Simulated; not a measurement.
# Site preference of In in place of Cd in amorphous Zn12Cd27Se39 (78 atoms), part 3 of 3

At which site of amorphous Zn12Cd27Se39 (78 atoms) does In in place of Cd cost least, and what about the site decides it?

Kohn-Sham DFT, PBE, PAW (set soft_2), plane waves.

The cell: 12 Zn, 27 Cd and 39 Se. The quench rate of 50 K/ps is orders of magnitude faster than experiment. The starting topology of bonds comes from the classical model. Sampling is at Γ alone, for a cell whose shortest periodic width is 13 Å.

So far. Step 8 (In on a site of Cd, site Cd27): The relaxation converged after 14 steps, 0.307 eV below its start, with a largest force component of 0.023 eV/Å.

### 9. In on a site of Cd, site Cd16

The site has 4 bonded neighbours (Se4) at 2.69 Å on average. 

Contents of input.yaml:

```yaml
crystal:
  lattice:
    - [12.7745, 0.0, 0.0]
    - [0.0, 12.7745, 0.0]
    - [0.0, 0.0, 12.7745]
  atoms:
    [... atom lines 1 to 12 left out ...]
    - { symbol: Cd, position: [0.55703, 0.42867, 0.36524] }
    - { symbol: Cd, position: [0.56984, 0.72745, 0.93851] }
    - { symbol: Cd, position: [0.8149, 0.92796, 0.14401] }
    - { symbol: In, position: [0.28229, 0.19169, 0.43059] }
    - { symbol: Cd, position: [0.7894, 0.81693, 0.6958] }
    - { symbol: Cd, position: [0.89585, 0.4939, 0.50365] }
    - { symbol: Cd, position: [0.76217, 0.27728, 0.04045] }
    [... atom lines 20 to 78 left out ...]
kpoints:
  mp_grid: { grid: [1, 1, 1] }
hamiltonian:
  xc: pbe
scf:
  occupations: { method: gaussian, width: 0.05 }
output:
  forces: true
  eigenvalues: true
relax:
  f_tol: 0.05
  max_steps: 90
```

The run is started by

```
$ dft run input.yaml --threads 4 --pin off --max-ram 8192MiB --backend cpu --events-out ev --progress --plain --runs-dir out
```

Numbers of over 12 decimals in the logs are rounded to 6 here.

Output:

```text
[...]
Crystal: 78 atoms, lattice volume = 2084.643 Å³
Basis set: ecut = 420 eV, 40651 PW (Γ), exchange–correlation on 180×180×180 points (8 copies of the dense FFT grid, shifted against one another)
Bands: 781, of which v1, the nominal top of the filled ones, is band 651 counted from 1 (650 counted from 0)
Symmetry: 1 space group operations
[...]
k-points: 1
[...]
SCF iter   1: F=—  HF=-473371.551922 eV  |F-HF|=—  |Δ(HF+E_count)|=         —  Δρ=1.70e-3  dr2=1.83e-1  ethr=1.77e-3  ⟨swp⟩=5.0  Hψ=2527  notcnv=0  defer=58
[...]
SCF iter  11: F=—  HF=-473371.541051 eV  |F-HF|=—  |Δ(HF+E_count)|=   1.05e-5  Δρ=2.96e-5  dr2=6.42e-5  ethr=9.06e-9  ⟨swp⟩=2.0  Hψ=833  notcnv=0  defer=104
SCF iter  12: F=-473371.541020 eV  HF=-473371.541045 eV  |F-HF|=2.48e-5  |Δ(HF+E_count)|=   6.65e-6  Δρ=2.04e-5  dr2=2.95e-5  ethr=4.80e-9  ⟨swp⟩=11.0  Hψ=3490  notcnv=0
SCF 1 converged in 12 iterations: F = -473371.541020 eV  dr2 = 2.95e-5
[...]
relax step   1: F+E_penalty+E_count = -473371.54101996 eV  Δ(F+E_penalty+E_count) = +0.000e0 eV  max|allowed force component| = 2.401e-1 eV/Å  Δτ_max = 0.0000 Å  (12 SCF iters, dr2 threshold 6.25e-5 eV, accepted)
[...]
relax step   2: F+E_penalty+E_count = -473371.62052704 eV  Δ(F+E_penalty+E_count) = -7.951e-2 eV  max|allowed force component| = 1.299e-1 eV/Å  Δτ_max = 0.1032 Å  (14 SCF iters, dr2 threshold 3.60e-6 eV, accepted)
[...]
relax step   3: F+E_penalty+E_count = -473371.63851741 eV  Δ(F+E_penalty+E_count) = -1.799e-2 eV  max|allowed force component| = 5.491e-2 eV/Å  Δτ_max = 0.0464 Å  (13 SCF iters, accepted)
[...]
relax step   4: F+E_penalty+E_count = -473371.64221845 eV  Δ(F+E_penalty+E_count) = -3.701e-3 eV  max|allowed force component| = 2.388e-2 eV/Å  Δτ_max = 0.0166 Å  (12 SCF iters, accepted)
SCF converged after 12 iterations
Free energy (F): -473371.642218 eV
[...]
Internal energy: -473371.614009 eV  (E = F + TS)
E sigma→0 (E₀):  -473371.628114 eV
Entropy (-TS):   -0.028209 eV (-0.362 meV/atom)
Fermi energy:    8.241373 eV
[...]
Σ components = -473371.642218   (vs F -473371.642218, Δ=0.00e0)
--- Forces (eV/Å), atoms counted from 1 ---
  atom   1  Zn     0.00465963     0.00022911     0.00274867
  atom   2  Zn     0.00959310     0.00963405     0.00406672
  atom   3  Zn     0.00105442    -0.01067122    -0.00562125
  atom   4  Zn    -0.00604259     0.00186900     0.00048307
[...]
atom  78  Se     0.00003425    -0.00066522     0.00501452
  max |Σ_I F_I| component: 2.08e-5 eV/Å
--- Band table (eV) ---
[...]
--- Relaxed structure (4 steps of the walk, 4 accepted, 0 SCFs on fresh bases) ---
  F+E_penalty+E_count = -473371.64221845 eV   max|allowed force component| = 2.388e-2 eV/Å
  atoms:
    - { symbol: Zn, position: [0.708810, 0.698092, 0.387155] }
    - { symbol: Zn, position: [0.525860, 0.354722, 0.864356] }
    - { symbol: Zn, position: [0.747736, 0.088125, 0.792369] }
    - { symbol: Zn, position: [0.542020, 0.137856, 0.276458] }
[...]
- { symbol: Se, position: [0.079325, 0.805801, 0.952417] }
```

Run time: 5.5 min. Hardware: 4 threads of Arm Neoverse V1, shared host; peak memory 4.1 GiB; 22 min of CPU time.

The relaxation converged after 4 steps, 0.101 eV below its start, with a largest force component of 0.024 eV/Å.

The surroundings of the In atom, after relaxation, nearest first, numbered as they follow in the input and with coordinates relative to it.

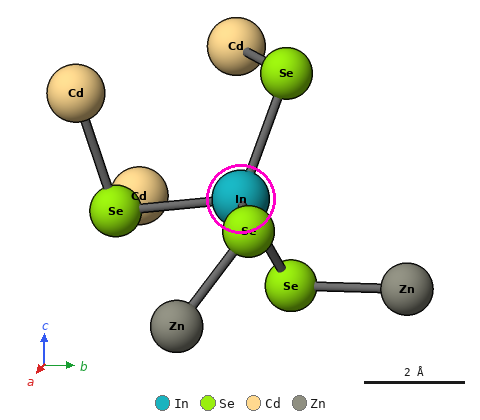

The atoms of the table, within 3.9 Å (arrows a, b, c point along x, y, z); some may hide others; the central atom is ringed.

| atom | x | y | z | distance (Å) | bonds |
| --- | --- | --- | --- | --- | --- |
| In16 | 0.00 | 0.00 | 0.00 | 0.00 | 4 |
| Se42 | -0.25 | -2.57 | -0.44 | 2.62 | 3 |
| Se64 | 2.61 | 0.58 | -0.08 | 2.67 | 4 |
| Se50 | -0.74 | 0.77 | 2.46 | 2.68 | 4 |
| Se65 | -1.51 | 0.82 | -2.06 | 2.68 | 4 |
| Cd26 | -2.88 | -2.51 | -0.69 | 3.88 | 3 |
| Zn11 | -1.09 | 3.24 | -1.92 | 3.91 | 4 |
| Cd38 | 0.16 | -3.36 | 2.02 | 3.92 | 2 |
| Zn4 | 3.34 | -0.73 | -1.94 | 3.93 | 3 |
| Cd29 | -3.02 | -0.62 | 2.45 | 3.94 | 4 |

The column of bonds counts only the pairs Se-Se within 2.71 Å, Se-Cd within 3.33 Å, Se-Zn within 3.02 Å, Se-In within 3.08 Å; other neighbours, such as metal atoms beside each other in a compound, aren't counted, and periodic images can show an atom twice.

The largest move is 0.12 Å, by Cd20.

### 10. The sites compared

All these cells hold the same atoms, so their energies can be compared with no chemical potential.

| site | neighbours | mean distance (Å) | atoms within 6 Å | energy over the best site (eV) | before relaxation (eV) | gain on relaxing (eV) |
| --- | --- | --- | --- | --- | --- | --- |
| Cd27 | Se4 | 2.84 | 32 | 0.00 | 0.04 | 0.31 |
| Cd16 | Se4 | 2.69 | 30 | 0.16 | 0.00 | 0.10 |
| Cd20 | Se4 | 2.75 | 34 | 0.17 | 0.04 | 0.13 |
| Cd38 | Se2 | 2.64 | 31 | 0.25 | 0.18 | 0.19 |
| Cd18 | Se5 | 2.83 | 31 | 0.35 | 0.15 | 0.06 |

Neighbours are those of the relaxed host within 3.33 Å (Se-Cd); other pairs aren't counted.

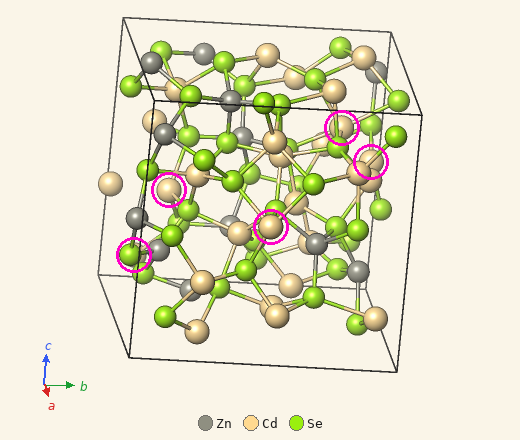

The relaxed cell with the tried sites ringed. Bonds to atoms that aren't drawn are left out. Some periodic images of atoms are drawn too.

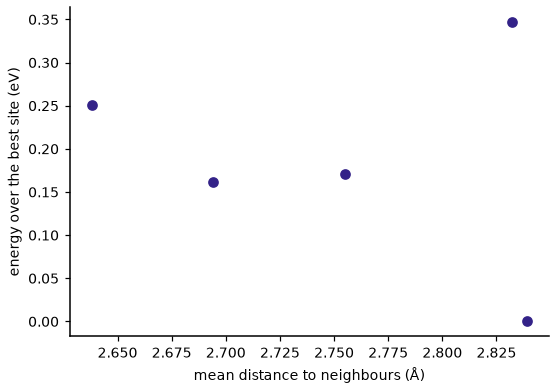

Site energy against the site's surroundings.

### 11. Findings

The cheapest site is Cd27 (4 neighbours, Se4); the dearest, Cd18 (5 neighbours, Se5), costs 0.35 eV more. By coordination the energies over the best site are 0.25 eV with 2 neighbours, 0.00 to 0.17 eV with 4 neighbours and 0.35 eV with 5 neighbours. Relaxation changes the order: the best site before relaxing was Cd16.

**Limits.** Defects are neutral and interact with their images. In a disordered cell the relaxation can also rearrange atoms far from the site. Only 5 of the 27 Cd sites were tried; unless symmetry makes the others alike to these, a cheaper one may exist. The change leaves an odd electron count, and these runs have no spin polarisation.

The DFT runs together took 82 min of wall time.

[Logs are printed without paths, hosts, clocks, repeated set-up lines and the standing remarks that a program may print on its own settings, such as how far it seeks lower states.]

[Hosts, paths, dates, database ids (printed as entryN), source tags and the programs' standing remarks are cut or masked in the printed files.]
